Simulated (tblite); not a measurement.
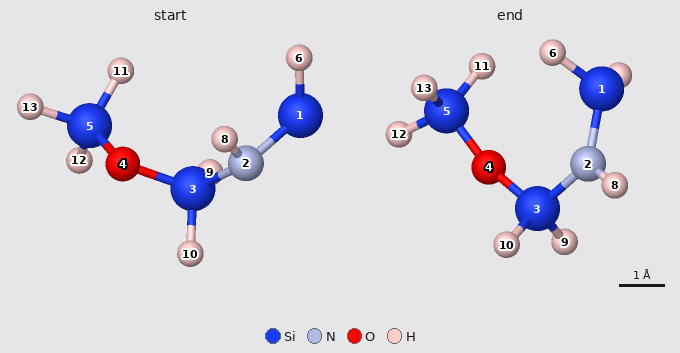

The structure of Si3NH8O (multiplicity 2) before (left) and after (right) a relaxation, at one scale.

A ball-and-stick model, seen at a tilt.

Theory: tblite 0.8.0, GFN2-xTB geometry optimisation, gas phase. 

Q: What changed between the two?

A: Over 205 geometry steps the energy falls by 85.5 kJ/mol. An H atom moves most after the best rigid fit: 1.96 Å. By element the largest moves are H 1.96 Å, O 1.21 Å, Si 1.07 Å, N 0.33 Å. Some distances before and after: Si–Si 2.870 → 3.177 Å, O–Si 1.718 → 1.616 Å, O–Si 1.689 → 1.613 Å, H–N 1.063 → 1.006 Å. Among the angles between lasting bonds that change: Si–O–Si 114.8° → 159.1°, Si–N–Si 114.6° → 128.5°, Si–N–H 106.0° → 116.8°. Among other motions, groups turn about O–Si by about 150°, O–Si by about 140°.

The GFN2-xTB geometry optimisation behind this (13 atoms in its input) took 1.1 s (wall time) on one thread of Arm Neoverse V2, with a peak memory of 0.18 GiB. The host was shared, so the time is rough.
